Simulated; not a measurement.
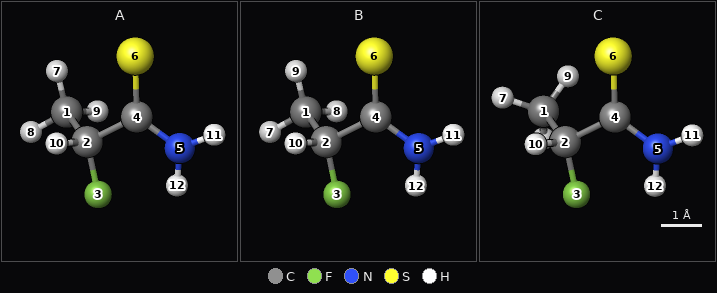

3 geometries from a converged minimum-energy path of C3H6FNS, shuffled. Style: ball-and-stick. Shown at a tilt.

Computed with RKS r2SCAN-D4/def2-SVP. Settings: 5 movable images; climbing image; force threshold 0.05 eV/Å; iteration limit 60; starting path by image-dependent pair potential.

Q: One of them is the converged climbing image. Which?

A: C. In order along the path, whose images run from 0 to 6: B (image 0, 0.00 kcal/mol), C (image 3, +3.61 kcal/mol), A (image 6, 0.00 kcal/mol). The motion is a rotation about the C1–C2 bond by about 120°. No bond forms or breaks between the ends. Bond angles that change up to the highest image, for instance: C2–C1–H8 109.9° → 107.8°, C2–C1–H7 109.7° → 111.7°.

Timing: of two timed runs behind this, the shorter took 1.7 min of wall time and the longer 2.2 min, on 2 threads of AMD EPYC 7R43 (Zen 3). The hosts were shared, and the program was a development build.
